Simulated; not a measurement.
# K2RbCoF6 (Fm-3m): converging the G0W0 gap

How do accuracy and time trade against each other in G0W0 on K2RbCoF6 (Fm-3m)?

Program: an electronic-structure code. Level of theory: G0W0 on PBE, plane waves, PAW; PAW set soft_1. Results are calculated unless marked as measured.

In doubt: one-shot GW on d or f shells is unsure, so the values of those runs are not to be relied on.

### 1. The starting structure

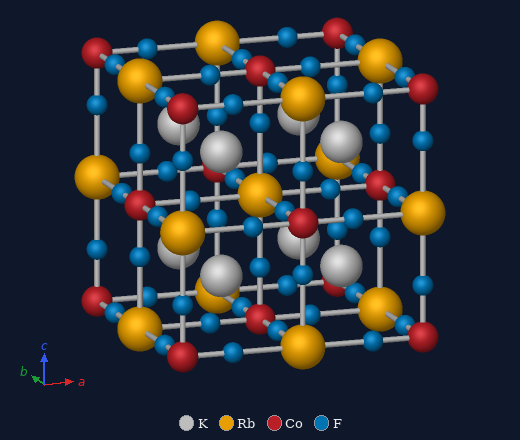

Start, viewed slightly off an axis; potassium light grey, rubidium orange, cobalt red, fluorine blue. This picture shows the conventional cell, with its axes. Some periodic images of atoms are drawn too.

The cell and positions are those that the Materials Project relaxed with its own functionals (PBE, PBE+U or r2SCAN), kept fixed.

### 2. 161 empty bands, screening to 54 eV

G0W0 replaces the xc potential by the self-energy, built once from these orbitals. Only a window of levels is corrected, while the sums run over the empty bands that the input names. This step takes PAW set soft_1 files.

Contents of input.yaml:

```yaml
crystal:
  lattice:
    - [0.0, 4.4773684629, 4.4773684629]
    - [4.4773684629, 0.0, 4.4773684629]
    - [4.4773684629, 4.4773684629, 0.0]
  atoms:
    - { symbol: K, position: [0.75, 0.75, 0.75] }
    - { symbol: K, position: [0.25, 0.25, 0.25] }
    - { symbol: Rb, position: [0.5, 0.5, 0.5] }
    - { symbol: Co, position: [0.0, 0.0, 0.0] }
    - { symbol: F, position: [0.791258, 0.208742, 0.208742] }
    - { symbol: F, position: [0.208742, 0.208742, 0.791258] }
    - { symbol: F, position: [0.208742, 0.791258, 0.791258] }
    - { symbol: F, position: [0.208742, 0.791258, 0.208742] }
    - { symbol: F, position: [0.791258, 0.208742, 0.791258] }
    - { symbol: F, position: [0.791258, 0.791258, 0.208742] }
kpoints:
  mp_grid: { grid: [4, 4, 4] }
hamiltonian:
  xc: pbe
  pseudopotentials: { kind: paw, paw: { folder: soft_1 } }
scf:
  occupations: { method: fixed }
gw:
  n_empty_bands: 161
  ecut_chi: 54
  qp_bands: [v3, c3]
  qp_kpoints: band_edges
  screening: { model: contour_deformation }
```

The run is started by

```
> dft run input.yaml --threads 2 --pin off --max-ram 92160MiB --backend cuda --events-out ev --progress --plain --runs-dir out --devices 1 --max-vram 13GiB
```

Numbers of over 12 decimals in the logs are rounded to 6 here.

The log of the run:

```text
GPUs: using 1 of 1 available (devices: 1).
Engine: dft, x86_64-unknown-linux-gnu
Pseudopotentials: kind: paw
Pseudopotential: K, paw, valence charge 9, recommended cutoff 420 eV (normal), soft_1/K.paw
Pseudopotential: Rb, paw, valence charge 9, recommended cutoff 420 eV (normal), soft_1/Rb.paw
Pseudopotential: Co, paw, valence charge 17, recommended cutoff 420 eV (normal), soft_1/Co.paw
Pseudopotential: F, paw, valence charge 7, recommended cutoff 420 eV (normal), soft_1/F.paw
Functional definition: PBE
  parameter kappa = 0.804
  parameter beta = 0.066725
  exchange = pbe_x(kappa = kappa, mu = beta*pi^2/3)
  correlation = pbe_c(beta = beta)
device memory: the entry about to start is reckoned to put 2.6 GiB on a device that reports 49.5 GiB free (of which the cap on the GPU budget leaves the run 13.0 GiB)
GPU FFT provider: cuFFT
GPU libraries: cuBLAS 13.8.2, cuFFT 12.4.0, cuSOLVER 12.3.4
Crystal: 10 atoms, lattice volume = 179.514 Å³
Basis set: ecut = 420 eV, 3479 PW (Γ)
Bands: 53, of which v1, the nominal top of the filled ones, is band 43 counted from 1 (42 counted from 0)
Symmetry: 48 space group operations
Space group: Fm-3m (ITA 225), of the structure as read, at distance tolerance 5.6e-5 Å
k-points: 8 of 64
Non-local potential: K, projectors of the file, l = 0: 3, l = 1: 2, l = 2: 2
Non-local potential: Rb, projectors of the file, l = 0: 3, l = 1: 2, l = 2: 2
Non-local potential: Co, projectors of the file, l = 0: 3, l = 1: 2, l = 2: 3, l = 3: 1
Non-local potential: F, projectors of the file, l = 0: 2, l = 1: 2, l = 2: 1
PAW form: soft (Blöchl's): semilocal exchange-correlation on the pseudo side does not see the compensation charge
PAW one-centre angular grid: K, 110 points (default); XC on 64 Gauss nodes
PAW one-centre angular grid: Rb, 110 points (default); XC on 64 Gauss nodes
PAW one-centre angular grid: Co, 590 points (default); XC on 64 Gauss nodes
PAW one-centre angular grid: F, 110 points (default); XC on 64 Gauss nodes
Initial density: superposition of atomic densities (chi_scale 0.1, normalization cell, long waves kept (reshape's long-wave potential 0.03 eV rms))
Initial wavefunctions: pseudopotential atomic-orbital guess
GPU buffer pool allocated for 91125 grid points (all kernels)
GPU transforms: local potential and band sums: pruned to the plane-wave sphere, on 45×45×45
Functional: x = pbe(κ = 0.804, μ = 0.219515), c = pbe(β = 0.066725)
SCF iter   1: F=—  HF=-16349.549828 eV  |F-HF|=—  |Δ(HF+E_count)|=         —  Δρ=3.15e-1  dr2=1.40e2  ethr=3.10e-3  ⟨swp⟩=4.2  Hψ=1392  notcnv=0  defer=60
preconditioner: auto → Resta (q_TF=auto, 2.413 Å⁻¹)  ε∞=4.2  [insulator: Δε(μ)=0.021 eV  Ē_g=13.103 eV  n_scr=50 (ndim 8)  ℏωp=23.5 eV  f_vac=0.031  ε∞_Penn≈4.2]
SCF iter   2: F=—  HF=-16371.115462 eV  |F-HF|=—  |Δ(HF+E_count)|=    2.16e1  Δρ=5.67e-1  dr2=5.69e2  ethr=3.10e-3  ⟨swp⟩=5.4  Hψ=1501  notcnv=0  defer=39  recentre
SCF iter   3: F=—  HF=-16329.258526 eV  |F-HF|=—  |Δ(HF+E_count)|=    4.19e1  Δρ=8.94e-2  dr2=1.31e1  ethr=3.10e-3  ⟨swp⟩=3.0  Hψ=1232  notcnv=0  defer=58
SCF iter   4: F=—  HF=-16327.196697 eV  |F-HF|=—  |Δ(HF+E_count)|=    2.06e0  Δρ=3.28e-2  dr2=1.59e0  ethr=3.10e-3  ⟨swp⟩=2.0  Hψ=742  notcnv=0  defer=63
SCF iter   5: F=—  HF=-16326.830143 eV  |F-HF|=—  |Δ(HF+E_count)|=   3.67e-1  Δρ=1.53e-2  dr2=3.22e-1  ethr=1.85e-3  ⟨swp⟩=2.0  Hψ=816  notcnv=0  defer=64
SCF iter   6: F=—  HF=-16326.825969 eV  |F-HF|=—  |Δ(HF+E_count)|=   4.17e-3  Δρ=5.41e-3  dr2=6.07e-2  ethr=3.74e-4  ⟨swp⟩=2.0  Hψ=528  notcnv=0  defer=64
SCF iter   7: F=—  HF=-16326.826992 eV  |F-HF|=—  |Δ(HF+E_count)|=   1.02e-3  Δρ=3.23e-3  dr2=1.99e-2  ethr=7.06e-5  ⟨swp⟩=2.0  Hψ=406  notcnv=0  defer=64
SCF iter   8: F=—  HF=-16326.824116 eV  |F-HF|=—  |Δ(HF+E_count)|=   2.88e-3  Δρ=1.04e-3  dr2=3.27e-3  ethr=2.32e-5  ⟨swp⟩=2.0  Hψ=430  notcnv=0  defer=64
SCF iter   9: F=—  HF=-16326.823209 eV  |F-HF|=—  |Δ(HF+E_count)|=   9.07e-4  Δρ=3.22e-4  dr2=4.23e-4  ethr=3.80e-6  ⟨swp⟩=2.0  Hψ=574  notcnv=0  defer=64
SCF iter  10: F=—  HF=-16326.823109 eV  |F-HF|=—  |Δ(HF+E_count)|=   1.00e-4  Δρ=1.09e-4  dr2=2.48e-5  ethr=4.92e-7  ⟨swp⟩=2.0  Hψ=537  notcnv=0  defer=64
SCF iter  11: F=—  HF=-16326.823113 eV  |F-HF|=—  |Δ(HF+E_count)|=   3.89e-6  Δρ=3.94e-5  dr2=2.16e-6  ethr=2.89e-8  ⟨swp⟩=2.1  Hψ=579  notcnv=0  defer=53
SCF iter  12: F=—  HF=-16326.823113 eV  |F-HF|=—  |Δ(HF+E_count)|=   3.41e-7  Δρ=3.21e-5  dr2=1.36e-6  ethr=2.51e-9  ⟨swp⟩=2.0  Hψ=734  notcnv=0  defer=60
SCF iter  13: F=—  HF=-16326.823113 eV  |F-HF|=—  |Δ(HF+E_count)|=   1.32e-7  Δρ=8.66e-6  dr2=1.15e-7  ethr=1.58e-9  ⟨swp⟩=2.0  Hψ=414  notcnv=0  defer=60
SCF iter  14: F=-16326.823113 eV  HF=-16326.823113 eV  |F-HF|=3.94e-9  |Δ(HF+E_count)|=   5.72e-9  Δρ=1.83e-6  dr2=5.31e-9  ethr=1.16e-10  ⟨swp⟩=10.1  Hψ=1680  notcnv=0
SCF 1 converged in 14 iterations: F = -16326.823113 eV  dr2 = 5.31e-9
  greatest PAW one-centre occupation: 1.000 electrons in one spin orbital (limit 2), on the Co atom at site 3 (counted from 0), in its partial waves of l = 0
device memory: the entry about to start is reckoned to put 3.2 GiB on a device that reports 48.3 GiB free (of which the cap on the GPU budget leaves the run 13.0 GiB)
NSCF: frozen V_eff on 8 k-points
[...]
E_kinetic    = 2163.976573
  E_local      = -11190.976395  (includes V_loc(G=0)·N_el)
  E_nonlocal   = 1167.943444
  E_hartree    = 4562.586829
  E_xc         = -950.080038
  E_vxc        = -1172.156688  (∫ρ·V_xc dr)
  E_paw        = -6982.543927  (= ΣΔE_a)
  E_vpaw       = -1080.704406  (= ΣTr[D̂ρ^β])
  E_aug_tail   = 0.004105  (compensation charges beyond the density's cutoff)
  E_ewald      = -5097.733704
  E_smearing   = -0.000000  (= −TS)
  E_closure    = -0.000000  (closes the sum)
  Σ components = -16326.823113   (vs F -16326.823113, Δ=0.00e0)
--- Band table (eV; the first three rows and the last of 8) ---
  k-point 0: bands = [... 39 lower, 1.3329, 3.7904, 3.7904, 3.7904, 5.5012, 5.5012, 7.4956, 10.4742, ... 6 higher]
  k-point 1: bands = [... 39 lower, 1.3020, 3.8071, 3.8173, 3.8173, 5.5787, 5.5787, 8.0725, 10.7051, ... 6 higher]
  k-point 2: bands = [... 39 lower, 1.2675, 3.8236, 3.8431, 3.8431, 5.6542, 5.6542, 9.2913, 9.5112, ... 6 higher]
  k-point 7: bands = [... 39 lower, 1.2486, 3.8258, 3.8258, 3.8769, 5.4594, 5.6063, 9.8817, 9.8817, ... 6 higher]
--- G₀W₀: contour deformation, 7 samples at zero and on the imaginary axis and 3 off it, 64 q-points, 161 empty bands' worth ---
  eigenvalues of the whole cell's RPA ε∞ on this k-mesh (on a slab, of 1 + 4πα/V) = 2.1684, 2.1684, 2.1684; static W/v taken at q = 0 is 0.461164
  bands read: the sum over 204 bands ends inside a degenerate multiplet in 2 slots, whose members it reads at an even weight; the widest, k=1: bands 204 to 205 (counted from 1) at 1/2 each
  gw.qp_kpoints: band_edges: 8 of 8 stored k-points solved, in 1 pass; an edge of the gap read off the rows below is read off those points alone
  `?` marks the rows in doubt; gw_qp.tsv's column doubts and the gw_qp event give each row's grounds
    ik  band        ε_KS         Σx   Σc(E_QP)       V_xc       Z   E_QP_lin       E_QP  E_QP is
     0    41      3.7904   -41.8832     7.6942   -32.7007  0.7196     2.2264     2.3022  root
     0    42      3.7904   -41.8832     7.6942   -32.7007  0.7196     2.2264     2.3022  root
     0    43      3.7904   -41.8832     7.6942   -32.7007  0.7196     2.2264     2.3022  root
     0    44      5.5012   -23.7903    -5.5587   -32.3806  0.7377     8.7324     8.5327  root ?
     0    45      5.5012   -23.7903    -5.5587   -32.3806  0.7377     8.7324     8.5327  root ?
     0    46      7.4956    -4.6822    -3.0269    -8.6770  0.8768     8.4715     8.4635  root
     1    41      3.8071   -41.9459     7.6946   -32.7628  0.7199     2.2433     2.3185  root
     1    42      3.8173   -42.0028     7.6992   -32.8129  0.7200     2.2522     2.3266  root
     1    43      3.8173   -42.0028     7.6992   -32.8129  0.7200     2.2522     2.3266  root
     1    44      5.5787   -24.0143    -5.5240   -32.5588  0.7363     8.8003     8.5992  root ?
     1    45      5.5787   -24.0143    -5.5240   -32.5588  0.7363     8.8003     8.5992  root ?
     1    46      8.0725    -5.2527    -2.9812    -9.2664  0.8722     9.1147     9.1050  root
     2    41      3.8236   -42.0088     7.6941   -32.8243  0.7201     2.2597     2.3332  root
     2    42      3.8431   -42.1152     7.7018   -32.9182  0.7204     2.2768     2.3478  root
     2    43      3.8431   -42.1152     7.7018   -32.9182  0.7204     2.2768     2.3478  root
     2    44      5.6542   -24.2248    -5.4971   -32.7332  0.7349     8.8683     8.6655  root ?
     2    45      5.6542   -24.2248    -5.4971   -32.7332  0.7349     8.8683     8.6655  root ?
     2    46      9.2913    -6.0776    -2.9434   -10.1970  0.8617    10.4826    10.4674  root
     3    41      3.7766   -41.8158     7.6902   -32.6389  0.7193     2.2149     2.2898  root
     3    42      3.8393   -42.0924     7.6989   -32.8992  0.7204     2.2735     2.3449  root
     3    43      3.8393   -42.0924     7.6989   -32.8992  0.7204     2.2735     2.3449  root
     3    44      5.5057   -23.8341    -5.5639   -32.4321  0.7374     8.7403     8.5398  root ?
     3    45      5.5821   -23.8911    -5.5041   -32.4010  0.7371     8.7863     8.5880  root ?
     3    46      8.2575    -5.4736    -2.9872    -9.5270  0.8698     9.3345     9.3237  root
     4    41      3.8000   -41.9146     7.6949   -32.7327  0.7197     2.2375     2.3130  root
     4    42      3.8542   -42.1467     7.6978   -32.9526  0.7206     2.2886     2.3580  root
     4    43      3.8603   -42.1796     7.7002   -32.9818  0.7207     2.2939     2.3626  root
     4    44      5.5478   -23.7896    -5.5124   -32.3075  0.7379     8.7502     8.5533  root ?
     4    45      5.5825   -24.0489    -5.5289   -32.6005  0.7361     8.8069     8.6051  root ?
     4    46      9.2650    -5.9439    -2.9747   -10.1063  0.8632    10.4679    10.4527  root
     5    41      3.8260   -42.0248     7.6959   -32.8380  0.7201     2.2620     2.3351  root
     5    42      3.8364   -42.0763     7.6987   -32.8841  0.7203     2.2710     2.3429  root
     5    43      3.8392   -42.0957     7.7008   -32.9006  0.7203     2.2735     2.3449  root
     5    44      5.5373   -23.8222    -5.5331   -32.3727  0.7376     8.7533     8.5547  root ?
     5    45      5.6542   -24.2237    -5.4975   -32.7325  0.7349     8.8684     8.6655  root ?
     5    46      8.8722    -5.8040    -2.9735    -9.9128  0.8658    10.0204    10.0076  root
     6    41      3.7628   -41.7482     7.6851   -32.5770  0.7190     2.2036     2.2768  root ?
     6    42      3.8769   -42.2403     7.6989   -33.0420  0.7209     2.3106     2.3774  root
     6    43      3.8769   -42.2403     7.6989   -33.0420  0.7209     2.3106     2.3774  root
     6    44      5.4426   -23.3878    -5.5458   -31.9392  0.7405     8.6407     8.4482  root ?
     6    45      5.5098   -23.8713    -5.5687   -32.4763  0.7371     8.7473     8.5461  root ?
     6    46      9.5670    -5.9803    -2.9110   -10.1704  0.8633    10.8635    10.8460  root
     7    41      3.8258   -42.0254     7.6972   -32.8375  0.7201     2.2621     2.3352  root
     7    42      3.8258   -42.0254     7.6972   -32.8375  0.7201     2.2621     2.3352  root
     7    43      3.8769   -42.2403     7.6990   -33.0419  0.7209     2.3105     2.3774  root
     7    44      5.4594   -23.5086    -5.5510   -32.0728  0.7397     8.6673     8.4727  root ?
     7    45      5.6063   -24.1071    -5.5211   -32.6481  0.7356     8.8284     8.6261  root ?
     7    46      9.8817    -6.2024    -2.9109   -10.4484  0.8611    11.2370    11.2169  root
[key lines of the parts left out:]
SCF converged after 14 iterations
Free energy (F): -16326.823113 eV
Fermi energy:    3.876869 eV
```

It took 11 s on 1 × NVIDIA H100 80GB HBM3 (shared by 6 runs) with 2 threads of AMD EPYC 7R13 (Zen 3), shared host; peak memory 1.3 GiB.

This step gave:

- bands summed: 204
- RPA ε∞ on this mesh (eigenvalues): 2.168, 2.168, 2.168
- plane waves in the screening matrix: 169
- q-points in the mesh: 64
- G0W0 gap on the mesh: 6.071 eV
- k of the valence top: 0, -0.5, -0.5
- k of the conduction bottom: 0, -0.5, -0.5
- starting gap on the mesh: 1.566 eV
- Z at the valence top: 0.7209
- Z at the conduction bottom: 0.7405
- least direct G0W0 gap on the computed points: 6.071 eV

The gap on the mesh goes from 1.57 eV to 6.07 eV, a correction of +4.51 eV. The program marks an edge row as in doubt. Between the two edge states, bare exchange in place of the xc potential would open the gap by 17.75 eV, and correlation takes back 13.24 eV.

### 3. 457 empty bands, screening to 108 eV

Bands and screening cutoff are moved together, since each hides the error of the other.

Edit input.yaml of step 2 so:

```diff
@@ -24,4 +24,4 @@
 gw:
-  n_empty_bands: 161
-  ecut_chi: 54
+  n_empty_bands: 457
+  ecut_chi: 108
   qp_bands: [v3, c3]
```

The log of the run:

```text
GPUs: using 1 of 1 available (devices: 1).
[...]
GPU FFT provider: cuFFT
GPU libraries: cuBLAS 13.8.2, cuFFT 12.4.0, cuSOLVER 12.3.4
Crystal: 10 atoms, lattice volume = 179.514 Å³
Basis set: ecut = 420 eV, 3479 PW (Γ)
Bands: 53, of which v1, the nominal top of the filled ones, is band 43 counted from 1 (42 counted from 0)
Symmetry: 48 space group operations
[...]
k-points: 8 of 64
[...]
GPU buffer pool allocated for 91125 grid points (all kernels)
[...]
SCF iter   1: F=—  HF=-16349.549828 eV  |F-HF|=—  |Δ(HF+E_count)|=         —  Δρ=3.15e-1  dr2=1.40e2  ethr=3.10e-3  ⟨swp⟩=4.2  Hψ=1392  notcnv=0  defer=60
[...]
SCF iter  14: F=-16326.823113 eV  HF=-16326.823113 eV  |F-HF|=3.94e-9  |Δ(HF+E_count)|=   5.72e-9  Δρ=1.83e-6  dr2=5.31e-9  ethr=1.16e-10  ⟨swp⟩=10.1  Hψ=1680  notcnv=0
SCF 1 converged in 14 iterations: F = -16326.823113 eV  dr2 = 5.31e-9
[...]
NSCF: frozen V_eff on 8 k-points
[...]
G₀W₀ screening: q 1/8
[... further progress lines ...]
[...]
SCF converged after 14 iterations
Free energy (F): -16326.823113 eV
[...]
Internal energy: -16326.823113 eV  (E = F + TS)
E sigma→0 (E₀):  -16326.823113 eV
Fermi energy:    3.876869 eV
[...]
--- Band table (eV; the first three rows and the last of 8) ---
  k-point 0: bands = [... 39 lower, 1.3329, 3.7904, 3.7904, 3.7904, 5.5012, 5.5012, 7.4956, 10.4742, ... 6 higher]
  k-point 1: bands = [... 39 lower, 1.3020, 3.8071, 3.8173, 3.8173, 5.5787, 5.5787, 8.0725, 10.7051, ... 6 higher]
[...]
0    45      5.5012   -23.7903    -6.0307   -32.3806  0.7286     8.1853     8.0608  root ?
     0    46      7.4956    -4.6822    -3.0895    -8.6770  0.8758     8.4078     8.4009  root
     1    41      3.8071   -41.9459     8.0821   -32.7628  0.7054     2.6618     2.7061  root
     1    42      3.8173   -42.0028     8.0877   -32.8129  0.7055     2.6714     2.7151  root
     1    43      3.8173   -42.0028     8.0877   -32.8129  0.7055     2.6714     2.7151  root
     1    44      5.5787   -24.0143    -5.9897   -32.5588  0.7272     8.2598     8.1335  root ?
     1    45      5.5787   -24.0143    -5.9897   -32.5588  0.7272     8.2598     8.1335  root ?
     1    46      8.0725    -5.2527    -3.0476    -9.2664  0.8708     9.0468     9.0386  root
[...]
2    44      5.6542   -24.2248    -5.9570   -32.7332  0.7258     8.3337     8.2056  root ?
     2    45      5.6542   -24.2248    -5.9570   -32.7332  0.7258     8.3337     8.2056  root ?
[...]
3    44      5.5057   -23.8341    -6.0361   -32.4321  0.7283     8.1927     8.0676  root ?
     3    45      5.5821   -23.8911    -5.9677   -32.4010  0.7280     8.2490     8.1244  root ?
[...]
6    44      5.4426   -23.3878    -6.0185   -31.9392  0.7314     8.0948     7.9754  root ?
     6    45      5.5098   -23.8713    -6.0411   -32.4763  0.7280     8.1993     8.0737  root ?
[...]
7    41      3.8258   -42.0254     8.0872   -32.8375  0.7057     2.6821     2.7252  root
     7    42      3.8258   -42.0254     8.0872   -32.8375  0.7057     2.6821     2.7252  root
     7    43      3.8769   -42.2403     8.0956   -33.0419  0.7067     2.7333     2.7740  root
     7    44      5.4594   -23.5086    -6.0237   -32.0728  0.7306     8.1209     7.9999  root ?
     7    45      5.6063   -24.1071    -5.9853   -32.6481  0.7265     8.2892     8.1619  root ?
     7    46      9.8817    -6.2024    -2.9876   -10.4484  0.8588    11.1568    11.1402  root
```

Elapsed: 23 s, on 1 × NVIDIA H100 80GB HBM3 (shared by 6 runs) with 2 threads; peak memory 1.8 GiB.

Numbers from this step:

| Quantity | Value |
| --- | --- |
| bands summed | 500 |
| RPA ε∞ on this mesh (eigenvalues) | 2.169, 2.169, 2.169 |
| plane waves in the screening matrix | 459 |
| q-points in the mesh | 64 |
| G0W0 gap on the mesh | 5.201 eV |
| k of the valence top | 0, -0.5, -0.5 |
| k of the conduction bottom | 0, -0.5, -0.5 |
| starting gap on the mesh | 1.566 eV |
| Z at the valence top | 0.7067 |
| Z at the conduction bottom | 0.7314 |
| least direct G0W0 gap on the computed points | 5.201 eV |

Against the run with 4×4×4 mesh, 161 empty bands, screening to 54 eV, PAW set soft_1 files, the gap moves by −0.87 eV.

### 4. 984 empty bands, screening to 180 eV

Edit input.yaml of step 3 so:

```diff
@@ -24,4 +24,4 @@
 gw:
-  n_empty_bands: 457
-  ecut_chi: 108
+  n_empty_bands: 984
+  ecut_chi: 180.0
   qp_bands: [v3, c3]
```

The log of the run:

```text
GPUs: using 1 of 1 available (devices: 1).
[...]
GPU FFT provider: cuFFT
GPU libraries: cuBLAS 13.8.2, cuFFT 12.4.0, cuSOLVER 12.3.4
Crystal: 10 atoms, lattice volume = 179.514 Å³
Basis set: ecut = 420 eV, 3479 PW (Γ)
Bands: 53, of which v1, the nominal top of the filled ones, is band 43 counted from 1 (42 counted from 0)
Symmetry: 48 space group operations
[...]
k-points: 8 of 64
[...]
1    42      3.8173   -42.0028     8.0933   -32.8129  0.6931     2.6645     2.7208  root
[...]
7    43      3.8769   -42.2403     8.0958   -33.0419  0.6946     2.7221     2.7742  root
     7    44      5.4594   -23.5086    -6.2660   -32.0728  0.7234     7.8448     7.7576  root
     7    45      5.6063   -24.1071    -6.2333   -32.6481  0.7196     8.0060     7.9139  root
     7    46      9.8817    -6.2024    -3.0434   -10.4484  0.8581    11.0972    11.0844  root
[key lines of the parts left out:]
SCF converged after 14 iterations
Free energy (F): -16326.823113 eV
Fermi energy:    3.876869 eV
```

Run time: 49 s. Hardware: 1 × NVIDIA H100 80GB HBM3 (shared by 6 runs) with 2 threads; peak memory 3.4 GiB.

Numbers from this step:

| Property | Result |
| --- | --- |
| bands summed | 1027 |
| RPA ε∞ on this mesh (eigenvalues) | 2.159, 2.159, 2.159 |
| plane waves in the screening matrix | 941 |
| G0W0 gap on the mesh | 4.960 eV |
| k of the valence top | 0, -0.5, -0.5 |
| k of the conduction bottom | 0, -0.5, -0.5 |
| starting gap on the mesh | 1.566 eV |
| least direct G0W0 gap on the computed points | 4.960 eV |

Against the run with 4×4×4 mesh, 457 empty bands, screening to 108 eV, PAW set soft_1 files, the gap moves by −0.24 eV.

(Continued in part 2 of 2.)

[Paths, hosts, dates, memory and timing lines, banners, echoed tables and standing remarks are left out of the program output.]

[Logs are printed without paths, hosts, clocks, repeated set-up lines and the standing remarks that a program may print on its own settings, such as how far it seeks lower states.]

[Runs of the session that timed out or met a known fault of the program may be left out.]

[Cells called generated may have been cut or substituted from an entry of the Crystallography Open Database or the Materials Project.]

[Hosts, paths, dates, database ids (printed as entryN), source tags and the programs' standing remarks are cut or masked in the printed files.]
